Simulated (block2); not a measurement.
# BNH3 (SMILES B[NH]): DMRG/STO-3G

What is the vertical ionisation energy of BNH3 at DMRG/STO-3G? 

The calculation is run with block2 0.5.4.

4 further runs of the same task are left out: 2 that didn't finish, 2 set aside as unsound or not needed.

## Step 1: The system as given

BNH3 has 5 atoms, charge 0, and is taken as a doublet. SMILES: `B[NH]`. The shape is that of a PBE0-D4/def2-TZVP optimisation.

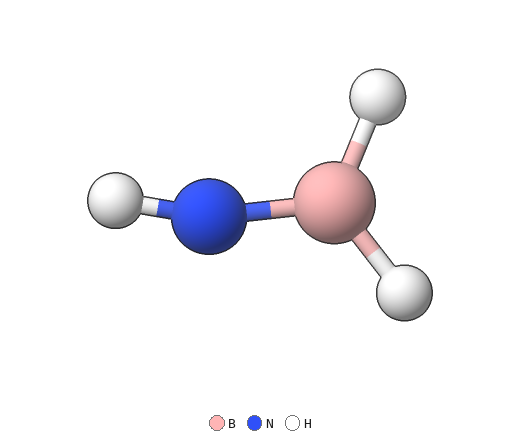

The structure, seen from a chosen angle (boron pink, nitrogen blue, hydrogen white).

## Step 2: The energy at DMRG/STO-3G

Contents of run_dmrg.py:

```python
import numpy as np
from pyscf import cc, dft, gto, mcscf, mp, scf
from pyblock2._pyscf.ao2mo import integrals as itg
from pyblock2.driver.core import DMRGDriver, SymmetryTypes

geom = """
B
N 1 1.328668
H 1 1.210262 2 118.81381
H 1 1.203621 3 119.94922 2 179.99546
H 2 0.999182 1 163.93826 4 179.85312
"""
mol = gto.M(
    atom=geom,
    basis="sto-3g",
    charge=0,
    spin=1,
    verbose=3,
    max_memory=2000,
)
print("basis functions                = %d" % (mol.nao))
mf = scf.ROHF(mol)
mf.conv_tol = 1e-10
mf.max_cycle = 200
mf.kernel()
if not mf.converged:
    mf = mf.newton().run(mf.mo_coeff, mf.mo_occ)
print("reference energy               = %.10f" % (mf.e_tot))
# MP2, CCSD and CCSD(T) with the same frozen core
ref = scf.UHF(mol).run(mf.make_rdm1(), conv_tol=1e-10)
pt = mp.MP2(ref, frozen=2).run()
mycc = cc.CCSD(ref, frozen=2)
mycc.max_cycle = 150
mycc.kernel()
print(f"E(MP2)                         = {pt.e_tot:.10f}")
if mycc.converged:
    print(f"CCSD total energy              = {mycc.e_tot:.10f}")
    print("E(CCSD(T))                     = %.10f" % (mycc.e_tot + mycc.ccsd_t()))
# a few density functionals on the same geometry and basis
ks = dft.UKS(mol, xc="hse06").set(conv_tol=1e-9, verbose=3).run(mf.make_rdm1())
if ks.converged:
    print("E(HSE06)                       = %.8f" % (ks.e_tot))
ks = dft.UKS(mol, xc="m062x").set(conv_tol=1e-9, verbose=3).run(mf.make_rdm1())
if ks.converged:
    print(f"E(M06-2X)                      = {ks.e_tot:.8f}")
ks = dft.UKS(mol, xc="lda,vwn5").set(conv_tol=1e-9, verbose=3).run(mf.make_rdm1())
if ks.converged:
    print(f"E(SVWN5)                       = {ks.e_tot:.8f}")
ks = dft.UKS(mol, xc="wb97x").set(conv_tol=1e-9, verbose=3).run(mf.make_rdm1())
if ks.converged:
    print("E(wB97X)                       = %.8f" % (ks.e_tot))
# rotate to MP2 natural orbitals
occ_no, mo = mcscf.addons.make_natural_orbitals(mp.MP2(mf.to_uhf(), frozen=2).run())
mf.mo_coeff = mo
ncas, n_elec, spin, ecore, h1e, g2e, orb_sym = itg.get_rhf_integrals(mf, ncore=2, ncas=11, pg_symm=False, g2e_symm=1)
dmrg = DMRGDriver(scratch="./tmp", symm_type=SymmetryTypes.SU2, stack_mem=1500 << 20, n_threads=1)
# orbital ordering
idx = dmrg.orbital_reordering(h1e, g2e, method="gaopt")
print("orbital order:", idx.tolist())
h1e = h1e[np.ix_(idx, idx)]
g2e = g2e[np.ix_(idx, idx, idx, idx)]
orb_sym = np.array(orb_sym)[idx]
dmrg.initialize_system(n_sites=ncas, n_elec=n_elec, spin=spin, orb_sym=orb_sym)
mpo = dmrg.get_qc_mpo(h1e=h1e, g2e=g2e, ecore=ecore, iprint=1)
occs = np.array([1.7] * 5 + [1.0] * 1 + [0.3] * 5)[idx]
psi = dmrg.get_random_mps(tag="GS", bond_dim=25, nroots=1, occs=occs)
bond_dims = [25] * 4 + [50] * 3 + [100] * 2
noises = [0.0001] * 4 + [0.0001] * 3 + [1e-05] * 2 + [0]
thrds = [1e-07] * 9
e = dmrg.dmrg(mpo, psi, n_sweeps=15, tol=1e-06, bond_dims=bond_dims, noises=noises, thrds=thrds, iprint=1)
ms, dws, es = dmrg.get_dmrg_results()
print("discarded weight               = %.3e" % (dws[-1]))
print("final energy                   = %.10f" % (e))
dm1 = dmrg.get_1pdm(psi)
print("NOONs                          =", np.round(np.linalg.eigvalsh(dm1)[::-1], 5).tolist())
c_act = mf.mo_coeff[:, 2:13][:, idx]
dm_ao = c_act @ dm1 @ c_act.T + 2 * mf.mo_coeff[:, :2] @ mf.mo_coeff[:, :2].T
print("dipole / D                     =", np.round(scf.hf.dip_moment(mol, dm_ao, verbose=0), 4).tolist())
print(f"largest bipartite entropy      = {max(dmrg.get_bipartite_entanglement(psi)):.4f}")
csf, coef = dmrg.get_csf_coefficients(psi, cutoff=0.05, iprint=1)
print(f"leading coefficient squared    = {np.max(np.abs(coef)) ** 2:.4f}")
# exact diagonalisation in the same space
ci = mcscf.CASCI(mf, 11, (6, 5))
ci.fix_spin_(ss=0.75)
ci.fcisolver.conv_tol = 1e-10
ci.fcisolver.max_cycle = 200
ci.kernel()
print("E(FCI)                         = %.10f" % (ci.e_tot))
```

The run is started by

```sh
$ python run_dmrg.py
```

Standard output:

```text
basis functions                = 13
converged SCF energy = -79.807205804265
reference energy               = -79.8072058043
converged SCF energy = -79.8117339471707  <S^2> = 0.77927158  2S+1 = 2.0290605
E(UMP2) = -79.8868330006801  E_corr = -0.0750990535094479
E(SCS-UMP2) = -79.8926731660807  E_corr = -0.0809392189100514
E(UCCSD) = -79.91695452607102  E_corr = -0.1052205789003721
E(MP2)                         = -79.8868330007
CCSD total energy              = -79.9169545261
UCCSD(T) correction = -0.0023860477832865
E(CCSD(T))                     = -79.9193405739
converged SCF energy = -80.2143518707237  <S^2> = 0.75946413  2S+1 = 2.0094418
E(HSE06)                       = -80.21435187
converged SCF energy = -80.2903238880344  <S^2> = 0.76041643  2S+1 = 2.0103894
E(M06-2X)                      = -80.29032389
converged SCF energy = -79.5309735041341  <S^2> = 0.75543801  2S+1 = 2.0054306
E(SVWN5)                       = -79.53097350
converged SCF energy = -80.2859324879733  <S^2> = 0.76059883  2S+1 = 2.0105709
E(wB97X)                       = -80.28593249
E(UMP2) = -79.8829852137529  E_corr = -0.0757794094878976
E(SCS-UMP2) = -79.8890889521204  E_corr = -0.0818831478553241
orbital order: [9, 2, 8, 10, 1, 3, 7, 0, 5, 6, 4]
integral symmetrize error =  0.0
integral cutoff error =  0.0
mpo terms =       8780

Build MPO | Nsites =    11 | Nterms =       8780 | Algorithm = FastBIP | Cutoff = 1.00e-20
 Site =     0 /    11 .. Mmpo =    14 DW = 0.00e+00 NNZ =       14 SPT = 0.0000 Tmvc = 0.000 T = 0.001
 Site =     1 /    11 .. Mmpo =    44 DW = 0.00e+00 NNZ =      193 SPT = 0.6867 Tmvc = 0.000 T = 0.002
 Site =     2 /    11 .. Mmpo =    66 DW = 0.00e+00 NNZ =      379 SPT = 0.8695 Tmvc = 0.001 T = 0.002
 Site =     3 /    11 .. Mmpo =    96 DW = 0.00e+00 NNZ =      643 SPT = 0.8985 Tmvc = 0.001 T = 0.002
 Site =     4 /    11 .. Mmpo =   134 DW = 0.00e+00 NNZ =      914 SPT = 0.9289 Tmvc = 0.001 T = 0.002
 Site =     5 /    11 .. Mmpo =   134 DW = 0.00e+00 NNZ =     3980 SPT = 0.7783 Tmvc = 0.001 T = 0.004
 Site =     6 /    11 .. Mmpo =    96 DW = 0.00e+00 NNZ =      924 SPT = 0.9282 Tmvc = 0.000 T = 0.001
 Site =     7 /    11 .. Mmpo =    66 DW = 0.00e+00 NNZ =      651 SPT = 0.8973 Tmvc = 0.000 T = 0.001
 Site =     8 /    11 .. Mmpo =    44 DW = 0.00e+00 NNZ =      385 SPT = 0.8674 Tmvc = 0.000 T = 0.001
 Site =     9 /    11 .. Mmpo =    14 DW = 0.00e+00 NNZ =      185 SPT = 0.6997 Tmvc = 0.000 T = 0.000
 Site =    10 /    11 .. Mmpo =     1 DW = 0.00e+00 NNZ =       14 SPT = 0.0000 Tmvc = 0.000 T = 0.000
Ttotal =      0.016 Tmvc-total = 0.004 MPO bond dimension =   134 MaxDW = 0.00e+00
NNZ =         8282 SIZE =        63424 SPT = 0.8694

Rank =     0 Ttotal =      0.017 MPO method = FastBipartite bond dimension =     134 NNZ =         8282 SIZE =        63424 SPT = 0.8694

Sweep =    0 | Direction =  forward | Bond dimension =   25 | Noise =  1.00e-04 | Dav threshold =  1.00e-07
Time elapsed =      0.153 | E =     -79.9038338826 | DW = 8.23901e-05

Sweep =    1 | Direction = backward | Bond dimension =   25 | Noise =  1.00e-04 | Dav threshold =  1.00e-07
Time elapsed =      0.283 | E =     -79.9141955560 | DE = -1.04e-02 | DW = 4.84145e-04

Sweep =    2 | Direction =  forward | Bond dimension =   25 | Noise =  1.00e-04 | Dav threshold =  1.00e-07
Time elapsed =      0.395 | E =     -79.9154486217 | DE = -1.25e-03 | DW = 5.22626e-04

Sweep =    3 | Direction = backward | Bond dimension =   25 | Noise =  1.00e-04 | Dav threshold =  1.00e-07
Time elapsed =      0.523 | E =     -79.9156985207 | DE = -2.50e-04 | DW = 4.82579e-04

Sweep =    4 | Direction =  forward | Bond dimension =   50 | Noise =  1.00e-04 | Dav threshold =  1.00e-07
Time elapsed =      0.748 | E =     -79.9186153780 | DE = -2.92e-03 | DW = 3.15515e-05

Sweep =    5 | Direction = backward | Bond dimension =   50 | Noise =  1.00e-04 | Dav threshold =  1.00e-07
Time elapsed =      1.053 | E =     -79.9190714072 | DE = -4.56e-04 | DW = 8.04265e-05

Sweep =    6 | Direction =  forward | Bond dimension =   50 | Noise =  1.00e-04 | Dav threshold =  1.00e-07
Time elapsed =      1.294 | E =     -79.9191796767 | DE = -1.08e-04 | DW = 8.43657e-05

Sweep =    7 | Direction = backward | Bond dimension =  100 | Noise =  1.00e-05 | Dav threshold =  1.00e-07
Time elapsed =      1.710 | E =     -79.9197716763 | DE = -5.92e-04 | DW = 8.09586e-06

Sweep =    8 | Direction =  forward | Bond dimension =  100 | Noise =  1.00e-05 | Dav threshold =  1.00e-07
Time elapsed =      2.295 | E =     -79.9198940072 | DE = -1.22e-04 | DW = 2.28843e-05

Sweep =    9 | Direction = backward | Bond dimension =  100 | Noise =  0.00e+00 | Dav threshold =  1.00e-07
Time elapsed =      2.858 | E =     -79.9199309681 | DE = -3.70e-05 | DW = 2.43611e-05

Sweep =   10 | Direction =  forward | Bond dimension =  100 | Noise =  0.00e+00 | Dav threshold =  1.00e-07
Time elapsed =      3.533 | E =     -79.9199352220 | DE = -4.25e-06 | DW = 2.46335e-05

Sweep =   11 | Direction = backward | Bond dimension =  100 | Noise =  0.00e+00 | Dav threshold =  1.00e-07
Time elapsed =      4.097 | E =     -79.9199356734 | DE = -4.51e-07 | DW = 2.46305e-05

discarded weight               = 2.463e-05
final energy                   = -79.9199356734
NOONs                          = [1.98521, 1.97814, 1.97405, 1.96785, 1.94364, 1.00811, 0.05718, 0.02652, 0.02374, 0.02051, 0.01507]
dipole / D                     = [2.1192, 0.0011, 0.311]
largest bipartite entropy      = 0.3311
DTRIE T =      0.001
Number of CSF =          6 (cutoff =      0.05)
Sum of weights of included CSF =    0.942738512648634

CSF          0 02002202-02  =   -0.948355823052218
CSF          1 02002202-20  =    0.106892599576977
CSF          2 02002202-+-  =   -0.096023355076458
CSF          3 0-002202202  =    0.092040225422840
CSF          4 0-0022022+-  =    0.086479294069549
CSF          5 02002202+--  =    0.082238443373308
leading coefficient squared    = 0.8994
CASCI E = -79.9200170102840  E(CI) = -28.9136002108354  S^2 = 0.7500000
E(FCI)                         = -79.9200170103
```

It took 14 s on 1 thread of Intel Xeon 6975P-C (Granite Rapids), shared host; peak memory 0.32 GiB.

## Step 3: The singlet cation: the energy at DMRG/STO-3G

Contents of block2_dmrg.py:

```python
import numpy as np
from pyscf import cc, dft, gto, mcscf, mp, scf
from pyblock2._pyscf.ao2mo import integrals as itg
from pyblock2.driver.core import DMRGDriver, SymmetryTypes

mol = gto.M(atom="""
B
N 1 1.328668
H 1 1.210262 2 118.81381
H 1 1.203621 3 119.94922 2 179.99546
H 2 0.999182 1 163.93826 4 179.85312
""", basis="sto-3g", charge=1, spin=0, verbose=3, max_memory=2000)
print("nao                      = %d" % (mol.nao))
mf = scf.RHF(mol)
mf.conv_tol = 1e-10
mf.max_cycle = 200
mf.kernel()
if not mf.converged:
    mf = mf.newton().run(mf.mo_coeff, mf.mo_occ)
print(f"E(HF)                    = {mf.e_tot:.10f}")
ref = mf
pt = mp.MP2(ref, frozen=2).run()
mycc = cc.CCSD(ref, frozen=2)
mycc.max_cycle = 150
mycc.kernel()
print(f"E(MP2)                   = {pt.e_tot:.10f}")
if mycc.converged:
    print("CCSD total energy        = %.10f" % (mycc.e_tot))
    print("E(CCSD(T))               = %.10f" % (mycc.e_tot + mycc.ccsd_t()))
    print("T1 diagnostic            = %.4f" % (mycc.get_t1_diagnostic()))
ks = dft.RKS(mol, xc="hse06").set(conv_tol=1e-9, verbose=3).run()
if ks.converged:
    print("E(HSE06)                 = %.8f" % (ks.e_tot))
ks = dft.RKS(mol, xc="m062x").set(conv_tol=1e-9, verbose=3).run()
if ks.converged:
    print("E(M06-2X)                = %.8f" % (ks.e_tot))
ks = dft.RKS(mol, xc="lda,vwn5").set(conv_tol=1e-9, verbose=3).run()
if ks.converged:
    print(f"E(SVWN5)                 = {ks.e_tot:.8f}")
ks = dft.RKS(mol, xc="wb97x").set(conv_tol=1e-9, verbose=3).run()
if ks.converged:
    print(f"E(wB97X)                 = {ks.e_tot:.8f}")
occ_no, mo = mcscf.addons.make_natural_orbitals(mp.MP2(mf, frozen=2).run())
mf.mo_coeff = mo
ncas, n_elec, spin, ecore, h1e, g2e, orb_sym = itg.get_rhf_integrals(mf, ncore=2, ncas=11, pg_symm=False, g2e_symm=8)
drv = DMRGDriver(scratch="./tmp", symm_type=SymmetryTypes.SU2, stack_mem=1500 << 20, n_threads=1)
drv.initialize_system(n_sites=ncas, n_elec=n_elec, spin=spin, orb_sym=orb_sym)
mpo = drv.get_qc_mpo(h1e=h1e, g2e=g2e, ecore=ecore, iprint=0)
mps = drv.get_random_mps(tag="GS", bond_dim=50, nroots=1)
bond_dims = [50] * 4 + [75] * 4 + [100] * 3
noises = [0.0001] * 4 + [0.0001] * 4 + [1e-05] * 3 + [0]
thrds = [1e-07] * 11
e = drv.dmrg(mpo, mps, n_sweeps=17, tol=1e-06, bond_dims=bond_dims, noises=noises, thrds=thrds, iprint=2)
ms, dws, es = drv.get_dmrg_results()
print("DW                       = %.3e" % (dws[-1]))
print("E(final)                 = %.10f" % (e))
dm1 = drv.get_1pdm(mps)
print("occupation numbers       =", np.round(np.linalg.eigvalsh(dm1)[::-1], 5).tolist())
c_act = mf.mo_coeff[:, 2:13]
dm_ao = c_act @ dm1 @ c_act.T + 2 * mf.mo_coeff[:, :2] @ mf.mo_coeff[:, :2].T
print("dipole / D               =", np.round(scf.hf.dip_moment(mol, dm_ao, verbose=0), 4).tolist())
print("max block entropy        = %.4f" % (max(drv.get_bipartite_entanglement(mps))))
csf, coef = drv.get_csf_coefficients(mps, cutoff=0.08, iprint=1)
print(f"leading coefficient squared = {np.max(np.abs(coef)) ** 2:.4f}")
ci = mcscf.CASCI(mf, 11, (5, 5))
ci.fix_spin_(ss=0)
ci.fcisolver.conv_tol = 1e-10
ci.fcisolver.max_cycle = 200
ci.kernel()
print(f"E(FCI)                   = {ci.e_tot:.10f}")
```

The run is started by

```sh
$ python block2_dmrg.py
```

Standard output:

```text
nao                      = 13
converged SCF energy = -79.4728282680801
E(HF)                    = -79.4728282681
E(RMP2) = -79.5642047901601  E_corr = -0.0913765220799909
E(SCS-RMP2) = -79.5691345758242  E_corr = -0.0963063077441111
E(CCSD) = -79.60567375333176  E_corr = -0.1328454852516825
E(MP2)                   = -79.5642047902
CCSD total energy        = -79.6056737533
CCSD(T) correction = -0.00652106323352991
E(CCSD(T))               = -79.6121948166
T1 diagnostic            = 0.0648
converged SCF energy = -79.8707786433775
E(HSE06)                 = -79.87077864
converged SCF energy = -79.9481663962815
E(M06-2X)                = -79.94816640
converged SCF energy = -79.209234126107
E(SVWN5)                 = -79.20923413
converged SCF energy = -79.9397708259399
E(wB97X)                 = -79.93977083
E(RMP2) = -79.5642047901601  E_corr = -0.0913765220799909
E(SCS-RMP2) = -79.5691345758242  E_corr = -0.0963063077441111
Environment initialization | Nsites =    11 | Center =     0
 INIT-R <-- Site =    8 ..  Bmem =   200 B Rmem =   200 B T = 0.00
 INIT-R <-- Site =    7 ..  Bmem = 5.56 KB Rmem = 5.56 KB T = 0.00
 INIT-R <-- Site =    6 ..  Bmem = 80.6 KB Rmem = 80.6 KB T = 0.00
 INIT-R <-- Site =    5 ..  Bmem = 1.26 MB Rmem =  226 KB T = 0.01
 INIT-R <-- Site =    4 ..  Bmem = 3.73 MB Rmem =  336 KB T = 0.01
 INIT-R <-- Site =    3 ..  Bmem = 4.21 MB Rmem =  356 KB T = 0.06
 INIT-R <-- Site =    2 ..  Bmem = 3.30 MB Rmem =  217 KB T = 0.02
 INIT-R <-- Site =    1 ..  Bmem = 2.01 MB Rmem =  148 KB T = 0.02
 INIT-R <-- Site =    0 ..  Bmem = 1.33 MB Rmem =  106 KB T = 0.01
Time init sweep =        0.133 | MaxBmem = 4.21 MB | MaxRmem =  356 KB
 | Tread = 0.000 | Twrite = 0.003 | Tfpread = 0.000 | Tfpwrite = 0.002 | data = 1.44 MB | cpsd = 1.20 MB | Tasync = 0.000

[... 24 lines left out ...]
 <-- Site =    5-   6 .. Mmps =   50 Ndav =   8 E =    -79.5547841571 Error = 2.88e-05 FLOPS = 9.86e+09 Tdav = 0.01 T = 0.06
[... 23 lines left out ...]
 --> Site =    9-  10 .. Mmps =   18 Ndav =   1 E =    -79.6087561983 Error = 1.22e-21 FLOPS = 5.84e+08 Tdav = 0.00 T = 0.00
[... 32 lines left out ...]
 --> Site =    4-   5 .. Mmps =   75 Ndav =   8 E =    -79.6116888785 Error = 1.81e-04 FLOPS = 5.40e+09 Tdav = 0.07 T = 0.13
[... 23 lines left out ...]
 <-- Site =    0-   1 .. Mmps =   18 Ndav =   1 E =    -79.6119423833 Error = 5.29e-21 FLOPS = 1.11e+09 Tdav = 0.00 T = 0.00
[... 32 lines left out ...]
 <-- Site =    5-   6 .. Mmps =   75 Ndav =   4 E =    -79.6120339788 Error = 1.76e-05 FLOPS = 1.17e+10 Tdav = 0.01 T = 0.09
[... 23 lines left out ...]
 --> Site =    9-  10 .. Mmps =   18 Ndav =   1 E =    -79.6130472763 Error = 2.46e-21 FLOPS = 9.72e+08 Tdav = 0.00 T = 0.00
[... 32 lines left out ...]
 --> Site =    4-   5 .. Mmps =  100 Ndav =   7 E =    -79.6141067914 Error = 2.69e-04 FLOPS = 1.35e+10 Tdav = 0.10 T = 0.25
[... 23 lines left out ...]
 <-- Site =    0-   1 .. Mmps =    9 Ndav =   1 E =    -79.6132948870 Error = 6.59e-21 FLOPS = 1.69e+08 Tdav = 0.00 T = 0.00
[... 32 lines left out ...]
 <-- Site =    5-   6 .. Mmps =  100 Ndav =   4 E =    -79.6133451473 Error = 1.21e-05 FLOPS = 9.33e+09 Tdav = 0.03 T = 0.12
[... 18 lines left out ...]
 --> Site =    4-   5 .. Mmps =  100 Ndav =   7 E =    -79.6141407037 Error = 2.63e-04 FLOPS = 1.34e+10 Tdav = 0.08 T = 0.21
 --> Site =    5-   6 .. Mmps =  100 Ndav =   6 E =    -79.6133466183 Error = 1.20e-05 FLOPS = 9.48e+09 Tdav = 0.04 T = 0.16
 --> Site =    6-   7 .. Mmps =   94 Ndav =   2 E =    -79.6133008573 Error = 9.57e-20 FLOPS = 6.72e+09 Tdav = 0.01 T = 0.05
 --> Site =    7-   8 .. Mmps =   45 Ndav =   1 E =    -79.6133008573 Error = 6.93e-20 FLOPS = 2.45e+09 Tdav = 0.00 T = 0.03
 --> Site =    8-   9 .. Mmps =   19 Ndav =   1 E =    -79.6133008573 Error = 2.34e-20 FLOPS = 8.87e+08 Tdav = 0.00 T = 0.02
 --> Site =    9-  10 .. Mmps =    8 Ndav =   1 E =    -79.6133008573 Error = 9.17e-21 FLOPS = 7.35e+07 Tdav = 0.00 T = 0.01
[... 8 lines left out ...]
DW                       = 2.631e-04
E(final)                 = -79.6141407037
occupation numbers       = [1.98534, 1.98015, 1.96092, 1.93288, 1.86581, 0.14746, 0.05967, 0.02214, 0.01831, 0.01467, 0.01263]
dipole / D               = [3.6459, 0.0015, 0.5498]
max block entropy        = 1.0243
mps center changed (temporarily)
DTRIE T =      0.001
Number of CSF =          6 (cutoff =      0.08)
Sum of weights of included CSF =    0.928141451338591

CSF          0 22222000000  =    0.891061922818970
CSF          1 2222+-00000  =   -0.218910164768061
CSF          2 22220200000  =   -0.156569027535297
CSF          3 22+220-0000  =   -0.147617428056947
CSF          4 22+2-+-0000  =   -0.145683689152424
CSF          5 22+2+--0000  =    0.136747716863625
leading coefficient squared = 0.7940
CASCI E = -79.6148733470047  E(CI) = -28.6078305882305  S^2 = 0.0000000
E(FCI)                   = -79.6148733470
```

Run time: 12 s. Hardware: 1 thread of Intel Xeon 6975P-C (Granite Rapids), shared host; peak memory 0.32 GiB.

## Step 4: Summary of results

At DMRG/STO-3G, 2 core orbitals frozen:

| quantity | value |
| --- | --- |
| run 1, DMRG/STO-3G: total energy | -79.91994 Eh |
| run 1, DMRG/STO-3G: dipole moment (of the density that the program reports) | 2.14 D |
| singlet cation: total energy | -79.61414 Eh |
| singlet cation: T1 diagnostic of the CCSD step | 0.065 |
| vertical ionisation energy (to the singlet cation) | 8.321 eV |

What this shows: The vertical ionisation energy comes to 8.32 eV (803 kJ/mol). Only the singlet of the ionised species was computed; a triplet could lie lower. In a minimal basis such a difference can be off by several eV, whatever the method. The T1 diagnostic (singlet cation) of 0.065 is above the customary mark for such species, so a single reference may not serve.
